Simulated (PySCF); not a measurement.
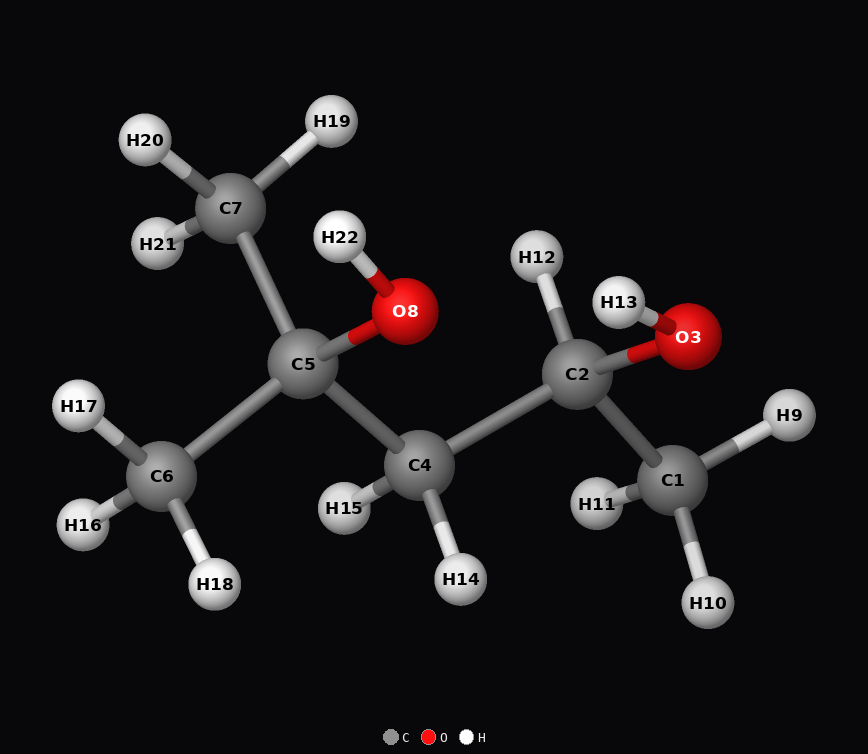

The geometry was computed by an optimisation with PBE0-D3(BJ)/def2-SVP. No frequency run is at hand to confirm it as a minimum. Electric field gradients from the ground-state density, PBE0/pcSseg-1 (PySCF 2.14.0), non-relativistic apart from any core potentials.

Give the largest field-gradient component, the quadrupole coupling constant and the asymmetry for 17O at O3 (Q = −25.6 mb), 17O at O8 (Q = −25.6 mb), 2H at H9 (Q = 2.86 mb), 2H at H10 (Q = 2.86 mb).

| atom | V_zz (a.u.) | e²qQ/h (MHz) | η |
| --- | --- | --- | --- |
| O3 | −1.831 | 11.01 | 0.95 |
| O8 | −1.936 | 11.65 | 0.86 |
| H9 | 0.294 | 0.197 | 0.02 |
| H10 | 0.291 | 0.195 | 0.03 |

Timing: the PBE0/pcSseg-1 NMR shielding run behind this (22 atoms in its input) took 38 s (wall time) on one thread (processor not recorded).
